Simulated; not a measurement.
# BGeH4Cl (SMILES Cl[BH][GeH3]): HF/3-21G

Aim: the vertical singlet–triplet gap of BGeH4Cl at HF/3-21G, from 2 runs. 

Program for the calculation: unnamed code.

59 further runs of the same task are left out: 59 set aside as unsound or not needed. Runs told in other sessions of the task aren't counted.

## (1) The structure to begin with

BGeH4Cl: 7 atoms, total charge 0, spin state singlet. SMILES: `Cl[BH][GeH3]`. The shape is that of a PBE0-D4/def2-TZVP optimisation.

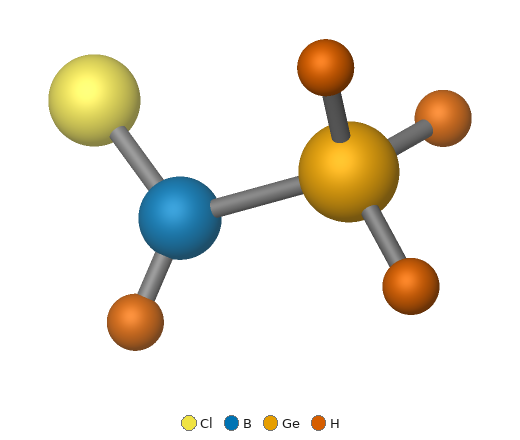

Viewed from a chosen angle; chlorine yellow, boron blue, germanium amber, hydrogen orange.

## (2) A single-point energy at HF/3-21G

run.yaml reads:

```yaml
crystal:
  periodic: [false, false, false]
  atoms:
    - {symbol: Cl, position_ang: [-1.976000, -1.523900, 0.066800]}
    - {symbol: B, position_ang: [-0.280900, -1.157900, 0.180500]}
    - {symbol: Ge, position_ang: [0.359600, 0.783200, -0.117500]}
    - {symbol: H, position_ang: [0.439400, -2.075400, 0.430000]}
    - {symbol: H, position_ang: [-0.028000, 1.247000, -1.533300]}
    - {symbol: H, position_ang: [-0.333800, 1.724000, 0.884000]}
    - {symbol: H, position_ang: [1.881000, 0.935000, 0.043800]}
basis:
  gaussian:
    orbitals: 3-21G-spherical.json
hamiltonian:
  xc: hf
accuracy: high
output:
  orbitals: {seedname: orbitals}
```

The basis set 3-21G is read from a file made from the Basis Set Exchange's data (not shown).

On the command line:

```bash
$ dft run run.yaml --threads 1 --pin off --max-ram 2610MiB --events-out events.jsonl --progress --plain --runs-dir runs
```

Standard output:

```text
Warning: RAYON_NUM_THREADS=1 ignored (pool sized by the plan → 1); use --threads N
Functional definition: HF
  name "HF"
  exchange = exact_x
  correlation = 0
1029 factors; integrals over basis functions are off by at most 4.6e-9 eV
mean field evaluation 1: about -69374.1195 eV, gradient 1.4e1 eV
mean field evaluation 2: about -69374.2915 eV, gradient 1.4e1 eV
mean field evaluation 4: about -69375.1891 eV, gradient 1.5e0 eV
mean field evaluation 8: about -69375.2018 eV, gradient 2.7e-4 eV
mean field -69375.20176482 eV, -2549.4916406563 hartree, gradient 2.4e-8 eV, S^2 0.000000; 0 other end points of the search recorded, 0 dependent functions left out
reference -69375.20176482 eV, -2549.4916406563 hartree; 29, 29 occupied and 23, 23 virtual orbitals, 1029 factors
Total energy: -69375.20176482 eV, -2549.4916406563 hartree
```

It took 0.64 s on 1 thread of Arm Neoverse V2, shared host; peak memory 0.11 GiB.

## (3) The triplet, same level

molecule.yaml reads:

```yaml
crystal:
  periodic: [false, false, false]
  atoms:
    - {symbol: Cl, position_ang: [-1.976000, -1.523900, 0.066800]}
    - {symbol: B, position_ang: [-0.280900, -1.157900, 0.180500]}
    - {symbol: Ge, position_ang: [0.359600, 0.783200, -0.117500]}
    - {symbol: H, position_ang: [0.439400, -2.075400, 0.430000]}
    - {symbol: H, position_ang: [-0.028000, 1.247000, -1.533300]}
    - {symbol: H, position_ang: [-0.333800, 1.724000, 0.884000]}
    - {symbol: H, position_ang: [1.881000, 0.935000, 0.043800]}
basis:
  gaussian:
    orbitals: 3-21G-spherical.json
magnetization:
  spin_polarized: true
  initial_magnetization: 2
hamiltonian:
  xc: hf
accuracy: high
output: {orbitals: {seedname: orbitals}}
```

The basis set 3-21G is read from a file made from the Basis Set Exchange's data (not shown).

On the command line:

```bash
$ dft run molecule.yaml --threads 1 --pin off --max-ram 2610MiB --events-out events.jsonl --progress --plain --runs-dir runs
```

Standard output:

```text
Warning: RAYON_NUM_THREADS=1 ignored (pool sized by the plan → 1); use --threads N
[... 4 set-up lines as earlier in the session ...]
1029 factors; integrals over basis functions are off by at most 4.6e-9 eV
mean field evaluation 1: about -69370.2001 eV, gradient 8.9e0 eV
mean field evaluation 2: about -69370.4286 eV, gradient 9.1e0 eV
mean field evaluation 4: about -69371.4252 eV, gradient 1.3e0 eV
mean field evaluation 8: about -69371.4661 eV, gradient 2.0e-1 eV
mean field evaluation 16: about -69371.4692 eV, gradient 1.4e-6 eV
mean field -69371.46921822 eV, -2549.3544720987 hartree, gradient 5.5e-8 eV, S^2 2.011246; 0 other end points of the search recorded, 0 dependent functions left out
reference -69371.46921822 eV, -2549.3544720987 hartree; 30, 28 occupied and 22, 24 virtual orbitals, 1029 factors
Total energy: -69371.46921822 eV, -2549.3544720987 hartree
```

Wall time 1 s (1 thread of Arm Neoverse V2, shared host); peak memory 0.15 GiB.

## (4) Outcome

Level: HF/3-21G.

```
                                        quantity           value
                           singlet: total energy  -2549.49164 Eh
                            singlet: HOMO energy       -10.97 eV
                            singlet: LUMO energy         1.23 eV
                          singlet: HOMO–LUMO gap        12.19 eV
                           triplet: total energy  -2549.35447 Eh
     triplet: HOMO energy (highest over α and β)        -7.51 eV
      triplet: LUMO energy (lowest over α and β)        -2.63 eV
                                   triplet: ⟨S²⟩           2.011
vertical energy of the triplet above the singlet        3.733 eV
```

What this shows: At this shape the triplet lies 3.73 eV (86 kcal/mol) above the singlet.
